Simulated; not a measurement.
**C$_{32}$HN: molecular dynamics (part 1 of 3)**

The run: molecular dynamics of C$_{32}$HN (slab, 34 atoms in the cell). Method and program: DFT PBE-D3(BJ), scalar-relativistic, plane waves, PAW, no spin polarisation.

It belongs to a series of runs on one base structure; here: dynamics from the last frame of the run before.

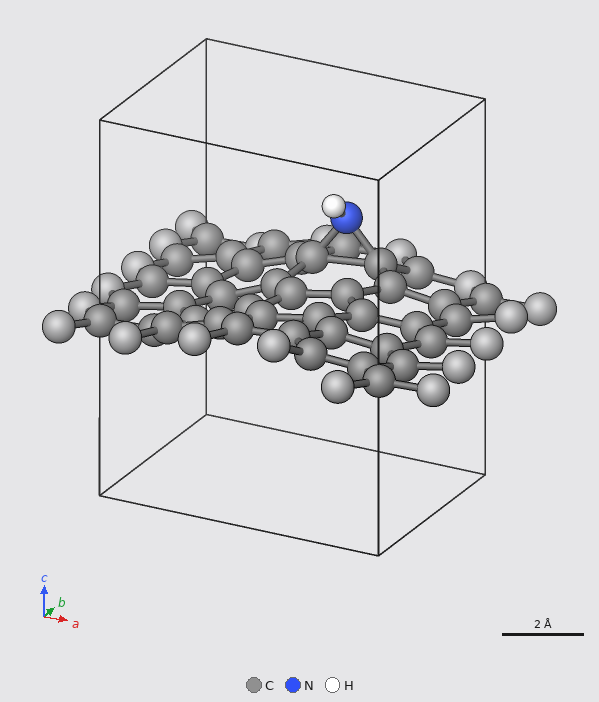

Fig. 1: The structure as given in the input (ball-and-stick view of the cell of the calculation, with the vacuum cut short, seen slightly off an axis; neighbours outside the cell are drawn fainter).

## Input
```yaml
crystal:
  lattice:
    - [9.864, 0.0, 0.0]
    - [-4.932, 8.542475, 0.0]
    - [0.0, 0.0, 13.0]
  atoms:
    - { symbol: C, position: [0.00152423, 0.00245621, 0.06082935] }
    - { symbol: C, position: [0.16543253, 0.08098908, 0.04938763] }
    - { symbol: C, position: [-0.0094749, 0.24992575, 0.05015671] }
    - { symbol: C, position: [0.15963651, 0.33272439, 0.05442632] }
    - { symbol: C, position: [-0.00302728, 0.50145604, 0.05812666] }
    - { symbol: C, position: [0.16378179, 0.58470245, 0.0599596] }
    - { symbol: C, position: [-0.00930419, 0.75008201, 0.05934865] }
    - { symbol: C, position: [0.15725698, 0.83066, 0.07298138] }
    - { symbol: C, position: [0.24531338, -0.00456339, 0.07727178] }
    - { symbol: C, position: [0.4027665, 0.0772811, 0.09198321] }
    - { symbol: C, position: [0.24767176, 0.25161822, 0.04832506] }
    - { symbol: C, position: [0.41129345, 0.33825633, 0.07596263] }
    - { symbol: C, position: [0.24602403, 0.50163808, 0.05765656] }
    - { symbol: C, position: [0.4140708, 0.58112971, 0.08714132] }
    - { symbol: C, position: [0.2456242, 0.74612556, 0.07996729] }
    - { symbol: C, position: [0.40486264, 0.83186975, 0.09925866] }
    - { symbol: C, position: [0.49482882, 0.00016452, 0.10395175] }
    - { symbol: C, position: [0.66307791, 0.08353773, 0.09473285] }
    - { symbol: C, position: [0.48540947, 0.24902347, 0.08610678] }
    - { symbol: C, position: [0.65821724, 0.33572327, 0.08921681] }
    - { symbol: C, position: [0.49621742, 0.49762553, 0.09401229] }
    - { symbol: C, position: [0.66476501, 0.58332708, 0.09747267] }
    - { symbol: C, position: [0.47883123, 0.74227447, 0.12387127] }
    - { symbol: C, position: [0.68405739, 0.84517771, 0.11725782] }
    - { symbol: C, position: [0.75538627, 0.00575266, 0.0841647] }
    - { symbol: C, position: [0.91313872, 0.08960636, 0.06131005] }
    - { symbol: C, position: [0.73562101, 0.24928327, 0.08460801] }
    - { symbol: C, position: [0.90297968, 0.33276213, 0.05805846] }
    - { symbol: C, position: [0.74976342, 0.49874489, 0.08085195] }
    - { symbol: C, position: [0.91382327, 0.58442628, 0.06185126] }
    - { symbol: C, position: [0.75341987, 0.75503529, 0.09561183] }
    - { symbol: C, position: [0.91616432, 0.8375465, 0.06530871] }
    - { symbol: "N", position: [0.58229771, 0.79091627, 0.2047811] }
    - { symbol: H, position: [0.57455849, 0.69223443, 0.24191367] }
basis:
  ecutwfc: 420.0
kpoints:
  mp_grid: { grid: [1, 1, 1] }
hamiltonian:
  xc: pbe
  dispersion: d3bj
scf:
  occupations: { method: fermi_dirac, width: 0.02 }
  lower_state_search: "off"
md:
  timestep: 0.5
  n_steps: 200
  ensemble: nve
  temperature: 1800.0
  initial_velocities: maxwell_boltzmann
  seed: 318621
```

Run on 1 thread of Arm Neoverse V1, 24 GiB of memory available, shared host.

Launched with:
```bash
dft run input.yaml --threads 1 --pin off --max-ram 3072MiB --backend cpu --events-out ev --progress --plain --runs-dir out
```

## Output
```
Warning: md: disabling space-group detection — thermal motion breaks the input geometry's symmetry, so no spatial operation reduces the k-mesh or symmetrises the density; time reversal is kept, so that k and −k are solved as one point where they differ and the mesh holds both, and exact exchange and, on two spinor components, a DFT+U term hold to it where the run has them: on two components no moment then forms, and a state that bears one, which a typed moment (crystal.atoms[].spin; refused beside efield: under a hybrid functional) reaches, can lie lower, under hf by electronvolts; crystal.symmetry.detect: false (a key that needs symmetry detection or time reversal refuses this as the deck is read) with time_reversal: false beside it drops time reversal too
Engine: dft, aarch64-unknown-linux-gnu
Pseudopotentials: kind: paw
Pseudopotential: C, paw, valence charge 4, recommended cutoff 420 eV (normal), C.paw
Pseudopotential: N, paw, valence charge 5, recommended cutoff 420 eV (normal), N.paw
Pseudopotential: H, paw, valence charge 1, recommended cutoff 420 eV (normal), H.paw
Functional definition: PBE
  parameter kappa = 0.804
  parameter beta = 0.06672455060314922
  exchange = pbe_x(kappa = kappa, mu = beta*pi^2/3)
  correlation = pbe_c(beta = beta)
Crystal: 34 atoms, lattice volume = 1095.419 Å³
Basis set: ecut = 420 eV, 21463 PW (Γ), exchange–correlation on 144×144×180 points (8 copies of the dense FFT grid, shifted against one another)
Bands: 101, of which v1, the nominal top of the filled ones, is band 67 counted from 1 (66 counted from 0)
Symmetry: 1 space group operations
k-points: 1
Non-local potential: C, projectors of the file, l = 0: 2, l = 1: 2, l = 2: 1
Non-local potential: N, projectors of the file, l = 0: 2, l = 1: 2, l = 2: 1
Non-local potential: H, projectors of the file, l = 0: 2, l = 1: 1
PAW form: soft (Blöchl's): semilocal exchange-correlation on the pseudo side does not see the compensation charge
PAW one-centre angular grid: C, 110 points (default); XC on 64 Gauss nodes
PAW one-centre angular grid: N, 110 points (default); XC on 64 Gauss nodes
PAW one-centre angular grid: H, 110 points (default); XC on 64 Gauss nodes
Initial density: superposition of atomic densities (neutral atoms: chi_scale 0, normalization atom), corrected by the library's trained network
Initial wavefunctions: pseudopotential atomic-orbital guess
Functional: x = pbe(κ = 0.804, μ = 0.2195149727645171), c = pbe(β = 0.06672455060314922)
SCF iter   1: F=—  HF=-8428.674810 eV  |F-HF|=—  |Δ(HF+E_count)|=         —  Δρ=4.34e-3  dr2=2.30e-1  ethr=1.77e-3  ⟨swp⟩=13.0  Hψ=776  notcnv=0  defer=13
preconditioner: auto → Resta (q_TF=auto, 1.922 Å⁻¹)  ε∞=1.8  [insulator: Δε(μ)=3.055 eV  Ē_g=14.152 eV  σ=0.020 eV  W_gap=1.00  n_scr=108 (ndim 8)  ℏωp=13.0 eV  f_vac=0.685  D(μ)=0.00/eV (n_scr^D=0)  ε∞_Penn≈1.8  vacuum switching on, ρ_ref=1.5e-2 e/Å³]
SCF iter   2: F=—  HF=-8428.624500 eV  |F-HF|=—  |Δ(HF+E_count)|=   5.03e-2  Δρ=2.07e-3  dr2=3.86e-2  ethr=1.72e-4  ⟨swp⟩=2.0  Hψ=192  notcnv=0  defer=26
SCF iter   3: F=—  HF=-8428.618887 eV  |F-HF|=—  |Δ(HF+E_count)|=   5.61e-3  Δρ=9.64e-4  dr2=7.05e-3  ethr=2.88e-5  ⟨swp⟩=2.0  Hψ=130  notcnv=0  defer=26
SCF iter   4: F=—  HF=-8428.619756 eV  |F-HF|=—  |Δ(HF+E_count)|=   8.69e-4  Δρ=3.60e-4  dr2=1.09e-3  ethr=5.26e-6  ⟨swp⟩=2.0  Hψ=147  notcnv=0  defer=26
SCF iter   5: F=—  HF=-8428.620465 eV  |F-HF|=—  |Δ(HF+E_count)|=   7.09e-4  Δρ=1.01e-4  dr2=5.36e-5  ethr=8.13e-7  ⟨swp⟩=2.0  Hψ=142  notcnv=0  defer=26
SCF iter   6: F=—  HF=-8428.620678 eV  |F-HF|=—  |Δ(HF+E_count)|=   2.14e-4  Δρ=2.64e-5  dr2=9.74e-6  ethr=4.00e-8  ⟨swp⟩=2.0  Hψ=142  notcnv=0  defer=26
SCF iter   7: F=—  HF=-8428.620614 eV  |F-HF|=—  |Δ(HF+E_count)|=   6.48e-5  Δρ=7.36e-6  dr2=5.61e-7  ethr=7.27e-9  ⟨swp⟩=2.0  Hψ=144  notcnv=0  defer=26
SCF iter   8: F=—  HF=-8428.620614 eV  |F-HF|=—  |Δ(HF+E_count)|=   2.61e-7  Δρ=2.98e-6  dr2=8.51e-8  ethr=4.19e-10  ⟨swp⟩=2.0  Hψ=142  notcnv=0  defer=26
SCF iter   9: F=-8428.620614 eV  HF=-8428.620614 eV  |F-HF|=5.52e-9  |Δ(HF+E_count)|=   9.65e-8  Δρ=9.06e-7  dr2=1.01e-8  ethr=2.54e-11  ⟨swp⟩=4.0  Hψ=306  notcnv=0
SCF 1 converged in 9 iterations: F = -8428.620614 eV  dr2 = 1.01e-8
  greatest PAW one-centre occupation: 0.804 electrons in one spin orbital (limit 2), on the N atom at site 32 (counted from 0), in its partial waves of l = 0
md step     0: t =     0.00 fs  T =  1800.0 K  F+E_penalty+E_count = -8428.62061410 eV  E_kin = 7.678044 eV  conserved = -8420.94257016 eV  (9 SCF iters)
Initial density: handed on by an earlier stage of this run
Initial wavefunctions: those handed on with the density
iter 1 solved again at ethr=2.87e-5 eV; its pass at ethr=3.10e-3 eV (dr2=3.85e-2 eV) is discarded
SCF iter   1: F=—  HF=-8428.739455 eV  |F-HF|=—  |Δ(HF+E_count)|=         —  Δρ=2.24e-3  dr2=4.32e-2  ethr=2.87e-5  ⟨swp⟩=9.0  Hψ=509  notcnv=0
preconditioner: auto → Resta (q_TF=auto, 1.922 Å⁻¹)  ε∞=1.8  [insulator: Δε(μ)=3.053 eV  Ē_g=14.092 eV  σ=0.020 eV  W_gap=1.00  n_scr=108 (ndim 8)  ℏωp=13.0 eV  f_vac=0.689  D(μ)=0.00/eV (n_scr^D=0)  ε∞_Penn≈1.8  vacuum switching on, ρ_ref=1.4e-2 e/Å³]
SCF iter   2: F=—  HF=-8428.727809 eV  |F-HF|=—  |Δ(HF+E_count)|=   1.16e-2  Δρ=9.01e-4  dr2=4.48e-3  ethr=2.87e-5  ⟨swp⟩=2.0  Hψ=202  notcnv=0
SCF iter   3: F=—  HF=-8428.726987 eV  |F-HF|=—  |Δ(HF+E_count)|=   8.22e-4  Δρ=3.81e-4  dr2=6.78e-4  ethr=3.35e-6  ⟨swp⟩=2.0  Hψ=168  notcnv=0
SCF iter   4: F=—  HF=-8428.726954 eV  |F-HF|=—  |Δ(HF+E_count)|=   3.27e-5  Δρ=7.94e-5  dr2=8.62e-5  ethr=5.06e-7  ⟨swp⟩=2.0  Hψ=168  notcnv=0
SCF iter   5: F=—  HF=-8428.726877 eV  |F-HF|=—  |Δ(HF+E_count)|=   7.73e-5  Δρ=3.00e-5  dr2=8.68e-6  ethr=6.43e-8  ⟨swp⟩=2.0  Hψ=143  notcnv=0
SCF iter   6: F=—  HF=-8428.726814 eV  |F-HF|=—  |Δ(HF+E_count)|=   6.33e-5  Δρ=9.33e-6  dr2=9.70e-7  ethr=6.47e-9  ⟨swp⟩=2.0  Hψ=140  notcnv=0
SCF iter   7: F=—  HF=-8428.726814 eV  |F-HF|=—  |Δ(HF+E_count)|=   4.01e-9  Δρ=2.71e-6  dr2=4.62e-8  ethr=7.24e-10  ⟨swp⟩=2.0  Hψ=151  notcnv=0
SCF iter   8: F=-8428.726814 eV  HF=-8428.726814 eV  |F-HF|=4.52e-9  |Δ(HF+E_count)|=   3.47e-8  Δρ=8.65e-7  dr2=1.04e-8  ethr=2.54e-11  ⟨swp⟩=4.0  Hψ=305  notcnv=0
SCF 2 converged in 8 iterations: F = -8428.726814 eV  dr2 = 1.04e-8
  greatest PAW one-centre occupation: 0.805 electrons in one spin orbital (limit 2), on the N atom at site 32 (counted from 0), in its partial waves of l = 0
md step     1: t =     0.50 fs  T =  1824.6 K  F+E_penalty+E_count = -8428.72681385 eV  E_kin = 7.783069 eV  conserved = -8420.94374453 eV  (8 SCF iters, 3 dispersion substeps)
[... from here on the SCF iterations and repeated set-up lines of each step are left out, up to the last step ...]
md step     2: t =     1.00 fs  T =  1812.3 K  F+E_penalty+E_count = -8428.67437789 eV  E_kin = 7.730607 eV  conserved = -8420.94377094 eV  (8 SCF iters, 3 dispersion substeps)
md step     3: t =     1.50 fs  T =  1763.7 K  F+E_penalty+E_count = -8428.46545307 eV  E_kin = 7.523245 eV  conserved = -8420.94220769 eV  (8 SCF iters, 3 dispersion substeps)
md step     4: t =     2.00 fs  T =  1685.0 K  F+E_penalty+E_count = -8428.12665429 eV  E_kin = 7.187397 eV  conserved = -8420.93925765 eV  (8 SCF iters, 3 dispersion substeps)
md step     5: t =     2.50 fs  T =  1586.8 K  F+E_penalty+E_count = -8427.70483725 eV  E_kin = 6.768743 eV  conserved = -8420.93609421 eV  (5 SCF iters, 3 dispersion substeps)
md step     6: t =     3.00 fs  T =  1480.5 K  F+E_penalty+E_count = -8427.24921398 eV  E_kin = 6.315116 eV  conserved = -8420.93409817 eV  (4 SCF iters, 3 dispersion substeps)
md step     7: t =     3.50 fs  T =  1373.3 K  F+E_penalty+E_count = -8426.79139729 eV  E_kin = 5.857902 eV  conserved = -8420.93349532 eV  (4 SCF iters, 3 dispersion substeps)
md step     8: t =     4.00 fs  T =  1268.0 K  F+E_penalty+E_count = -8426.34199330 eV  E_kin = 5.408722 eV  conserved = -8420.93327158 eV  (4 SCF iters, 3 dispersion substeps)
md step     9: t =     4.50 fs  T =  1165.7 K  F+E_penalty+E_count = -8425.90480853 eV  E_kin = 4.972333 eV  conserved = -8420.93247513 eV  (4 SCF iters, 3 dispersion substeps)
md step    10: t =     5.00 fs  T =  1069.0 K  F+E_penalty+E_count = -8425.49102468 eV  E_kin = 4.559992 eV  conserved = -8420.93103268 eV  (8 SCF iters, 3 dispersion substeps)
md step    11: t =     5.50 fs  T =   982.7 K  F+E_penalty+E_count = -8425.12129394 eV  E_kin = 4.191852 eV  conserved = -8420.92944227 eV  (4 SCF iters, 3 dispersion substeps)
md step    12: t =     6.00 fs  T =   912.1 K  F+E_penalty+E_count = -8424.81900014 eV  E_kin = 3.890799 eV  conserved = -8420.92820153 eV  (4 SCF iters, 3 dispersion substeps)
md step    13: t =     6.50 fs  T =   861.6 K  F+E_penalty+E_count = -8424.60275151 eV  E_kin = 3.675190 eV  conserved = -8420.92756185 eV  (3 SCF iters, 3 dispersion substeps)
md step    14: t =     7.00 fs  T =   833.3 K  F+E_penalty+E_count = -8424.48225003 eV  E_kin = 3.554706 eV  conserved = -8420.92754355 eV  (3 SCF iters, 3 dispersion substeps)
md step    15: t =     7.50 fs  T =   827.4 K  F+E_penalty+E_count = -8424.45756181 eV  E_kin = 3.529509 eV  conserved = -8420.92805267 eV  (3 SCF iters, 3 dispersion substeps)
md step    16: t =     8.00 fs  T =   841.9 K  F+E_penalty+E_count = -8424.52029487 eV  E_kin = 3.591325 eV  conserved = -8420.92896994 eV  (3 SCF iters, 3 dispersion substeps)
md step    17: t =     8.50 fs  T =   873.3 K  F+E_penalty+E_count = -8424.65535991 eV  E_kin = 3.725165 eV  conserved = -8420.93019509 eV  (4 SCF iters, 3 dispersion substeps)
md step    18: t =     9.00 fs  T =   916.9 K  F+E_penalty+E_count = -8424.84257561 eV  E_kin = 3.910921 eV  conserved = -8420.93165438 eV  (3 SCF iters, 3 dispersion substeps)
md step    19: t =     9.50 fs  T =   967.0 K  F+E_penalty+E_count = -8425.05798571 eV  E_kin = 4.124709 eV  conserved = -8420.93327667 eV  (3 SCF iters, 3 dispersion substeps)
md step    20: t =    10.00 fs  T =  1017.5 K  F+E_penalty+E_count = -8425.27529249 eV  E_kin = 4.340359 eV  conserved = -8420.93493384 eV  (8 SCF iters, 3 dispersion substeps)
md step    21: t =    10.50 fs  T =  1062.4 K  F+E_penalty+E_count = -8425.46829674 eV  E_kin = 4.531942 eV  conserved = -8420.93635429 eV  (4 SCF iters, 3 dispersion substeps)
md step    22: t =    11.00 fs  T =  1096.7 K  F+E_penalty+E_count = -8425.61537937 eV  E_kin = 4.678266 eV  conserved = -8420.93711295 eV  (4 SCF iters, 3 dispersion substeps)
md step    23: t =    11.50 fs  T =  1118.0 K  F+E_penalty+E_count = -8425.70594940 eV  E_kin = 4.769122 eV  conserved = -8420.93682770 eV  (4 SCF iters, 3 dispersion substeps)
md step    24: t =    12.00 fs  T =  1127.6 K  F+E_penalty+E_count = -8425.74563873 eV  E_kin = 4.810031 eV  conserved = -8420.93560736 eV  (4 SCF iters, 3 dispersion substeps)
md step    25: t =    12.50 fs  T =  1129.8 K  F+E_penalty+E_count = -8425.75369550 eV  E_kin = 4.819337 eV  conserved = -8420.93435899 eV  (3 SCF iters, 3 dispersion substeps)
md step    26: t =    13.00 fs  T =  1128.8 K  F+E_penalty+E_count = -8425.74913547 eV  E_kin = 4.814928 eV  conserved = -8420.93420737 eV  (3 SCF iters, 3 dispersion substeps)
md step    27: t =    13.50 fs  T =  1125.1 K  F+E_penalty+E_count = -8425.73456752 eV  E_kin = 4.799249 eV  conserved = -8420.93531897 eV  (4 SCF iters, 3 dispersion substeps)
md step    28: t =    14.00 fs  T =  1115.2 K  F+E_penalty+E_count = -8425.69381438 eV  E_kin = 4.757126 eV  conserved = -8420.93668804 eV  (3 SCF iters, 3 dispersion substeps)
md step    29: t =    14.50 fs  T =  1094.6 K  F+E_penalty+E_count = -8425.60624481 eV  E_kin = 4.669038 eV  conserved = -8420.93720655 eV  (4 SCF iters, 3 dispersion substeps)
md step    30: t =    15.00 fs  T =  1061.2 K  F+E_penalty+E_count = -8425.46324427 eV  E_kin = 4.526709 eV  conserved = -8420.93653511 eV  (8 SCF iters, 3 dispersion substeps)
md step    31: t =    15.50 fs  T =  1017.2 K  F+E_penalty+E_count = -8425.27412569 eV  E_kin = 4.339126 eV  conserved = -8420.93499984 eV  (4 SCF iters, 3 dispersion substeps)
md step    32: t =    16.00 fs  T =   967.9 K  F+E_penalty+E_count = -8425.06193378 eV  E_kin = 4.128820 eV  conserved = -8420.93311342 eV  (4 SCF iters, 3 dispersion substeps)
md step    33: t =    16.50 fs  T =   920.0 K  F+E_penalty+E_count = -8424.85578004 eV  E_kin = 3.924487 eV  conserved = -8420.93129285 eV  (3 SCF iters, 3 dispersion substeps)
md step    34: t =    17.00 fs  T =   880.2 K  F+E_penalty+E_count = -8424.68425310 eV  E_kin = 3.754447 eV  conserved = -8420.92980566 eV  (3 SCF iters, 3 dispersion substeps)
md step    35: t =    17.50 fs  T =   853.9 K  F+E_penalty+E_count = -8424.57100816 eV  E_kin = 3.642204 eV  conserved = -8420.92880415 eV  (3 SCF iters, 3 dispersion substeps)
md step    36: t =    18.00 fs  T =   844.8 K  F+E_penalty+E_count = -8424.53210725 eV  E_kin = 3.603736 eV  conserved = -8420.92837128 eV  (4 SCF iters, 3 dispersion substeps)
md step    37: t =    18.50 fs  T =   854.8 K  F+E_penalty+E_count = -8424.57457292 eV  E_kin = 3.646035 eV  conserved = -8420.92853814 eV  (3 SCF iters, 3 dispersion substeps)
md step    38: t =    19.00 fs  T =   883.0 K  F+E_penalty+E_count = -8424.69587638 eV  E_kin = 3.766592 eV  conserved = -8420.92928458 eV  (3 SCF iters, 3 dispersion substeps)
md step    39: t =    19.50 fs  T =   926.9 K  F+E_penalty+E_count = -8424.88428799 eV  E_kin = 3.953752 eV  conserved = -8420.93053574 eV  (3 SCF iters, 3 dispersion substeps)
md step    40: t =    20.00 fs  T =   981.8 K  F+E_penalty+E_count = -8425.12017995 eV  E_kin = 4.188041 eV  conserved = -8420.93213917 eV  (8 SCF iters, 3 dispersion substeps)
md step    41: t =    20.50 fs  T =  1042.0 K  F+E_penalty+E_count = -8425.37864142 eV  E_kin = 4.444825 eV  conserved = -8420.93381660 eV  (4 SCF iters, 3 dispersion substeps)
md step    42: t =    21.00 fs  T =  1101.6 K  F+E_penalty+E_count = -8425.63405542 eV  E_kin = 4.698927 eV  conserved = -8420.93512855 eV  (4 SCF iters, 3 dispersion substeps)
md step    43: t =    21.50 fs  T =  1156.1 K  F+E_penalty+E_count = -8425.86693206 eV  E_kin = 4.931352 eV  conserved = -8420.93557983 eV  (4 SCF iters, 3 dispersion substeps)
md step    44: t =    22.00 fs  T =  1204.1 K  F+E_penalty+E_count = -8426.07112322 eV  E_kin = 5.136140 eV  conserved = -8420.93498321 eV  (4 SCF iters, 3 dispersion substeps)
md step    45: t =    22.50 fs  T =  1247.6 K  F+E_penalty+E_count = -8426.25582259 eV  E_kin = 5.321905 eV  conserved = -8420.93391801 eV  (4 SCF iters, 3 dispersion substeps)
md step    46: t =    23.00 fs  T =  1290.0 K  F+E_penalty+E_count = -8426.43632736 eV  E_kin = 5.502757 eV  conserved = -8420.93357005 eV  (4 SCF iters, 3 dispersion substeps)
md step    47: t =    23.50 fs  T =  1332.1 K  F+E_penalty+E_count = -8426.61683181 eV  E_kin = 5.682199 eV  conserved = -8420.93463251 eV  (3 SCF iters, 3 dispersion substeps)
md step    48: t =    24.00 fs  T =  1370.1 K  F+E_penalty+E_count = -8426.78063775 eV  E_kin = 5.844117 eV  conserved = -8420.93652057 eV  (4 SCF iters, 3 dispersion substeps)
md step    49: t =    24.50 fs  T =  1397.3 K  F+E_penalty+E_count = -8426.89839931 eV  E_kin = 5.960361 eV  conserved = -8420.93803833 eV  (4 SCF iters, 3 dispersion substeps)
md step    50: t =    25.00 fs  T =  1408.3 K  F+E_penalty+E_count = -8426.94551034 eV  E_kin = 6.007006 eV  conserved = -8420.93850483 eV  (8 SCF iters, 3 dispersion substeps)
md step    51: t =    25.50 fs  T =  1400.7 K  F+E_penalty+E_count = -8426.91285887 eV  E_kin = 5.974851 eV  conserved = -8420.93800782 eV  (4 SCF iters, 3 dispersion substeps)
md step    52: t =    26.00 fs  T =  1376.0 K  F+E_penalty+E_count = -8426.80643036 eV  E_kin = 5.869459 eV  conserved = -8420.93697135 eV  (4 SCF iters, 3 dispersion substeps)
md step    53: t =    26.50 fs  T =  1337.6 K  F+E_penalty+E_count = -8426.64132318 eV  E_kin = 5.705552 eV  conserved = -8420.93577133 eV  (3 SCF iters, 3 dispersion substeps)
md step    54: t =    27.00 fs  T =  1289.7 K  F+E_penalty+E_count = -8426.43597857 eV  E_kin = 5.501362 eV  conserved = -8420.93461612 eV  (3 SCF iters, 3 dispersion substeps)
md step    55: t =    27.50 fs  T =  1236.7 K  F+E_penalty+E_count = -8426.20865238 eV  E_kin = 5.275058 eV  conserved = -8420.93359389 eV  (3 SCF iters, 3 dispersion substeps)
md step    56: t =    28.00 fs  T =  1182.2 K  F+E_penalty+E_count = -8425.97568825 eV  E_kin = 5.042937 eV  conserved = -8420.93275098 eV  (3 SCF iters, 3 dispersion substeps)
md step    57: t =    28.50 fs  T =  1129.6 K  F+E_penalty+E_count = -8425.75059910 eV  E_kin = 4.818466 eV  conserved = -8420.93213288 eV  (4 SCF iters, 3 dispersion substeps)
md step    58: t =    29.00 fs  T =  1081.1 K  F+E_penalty+E_count = -8425.54329494 eV  E_kin = 4.611501 eV  conserved = -8420.93179409 eV  (3 SCF iters, 3 dispersion substeps)
md step    59: t =    29.50 fs  T =  1038.0 K  F+E_penalty+E_count = -8425.35929508 eV  E_kin = 4.427520 eV  conserved = -8420.93177532 eV  (3 SCF iters, 3 dispersion substeps)
md step    60: t =    30.00 fs  T =  1000.4 K  F+E_penalty+E_count = -8425.19925870 eV  E_kin = 4.267209 eV  conserved = -8420.93205008 eV  (8 SCF iters, 3 dispersion substeps)
md step    61: t =    30.50 fs  T =   967.6 K  F+E_penalty+E_count = -8425.05963500 eV  E_kin = 4.127185 eV  conserved = -8420.93245008 eV  (4 SCF iters, 3 dispersion substeps)
md step    62: t =    31.00 fs  T =   938.4 K  F+E_penalty+E_count = -8424.93546971 eV  E_kin = 4.002848 eV  conserved = -8420.93262206 eV  (4 SCF iters, 3 dispersion substeps)
md step    63: t =    31.50 fs  T =   912.8 K  F+E_penalty+E_count = -8424.82577120 eV  E_kin = 3.893625 eV  conserved = -8420.93214639 eV  (4 SCF iters, 3 dispersion substeps)
automatic band count: iteration 1 solves 78 bands in place of 101: the levels show a gap, and the empty bands left out lie too high to hold charge; the band table lists the bands solved (type scf.n_extra_bands for more)
preconditioner: auto → Resta (q_TF=auto, 1.922 Å⁻¹)  ε∞=2.2  [insulator: Δε(μ)=2.944 eV  Ē_g=11.674 eV  σ=0.020 eV  W_gap=1.00  n_scr=108 (ndim 8)  ℏωp=13.0 eV  f_vac=0.688  D(μ)=0.00/eV (n_scr^D=0)  ε∞_Penn≈2.2  vacuum switching on, ρ_ref=9.9e-3 e/Å³]
md step    64: t =    32.00 fs  T =   892.8 K  F+E_penalty+E_count = -8424.73937372 eV  E_kin = 3.808457 eV  conserved = -8420.930916
```
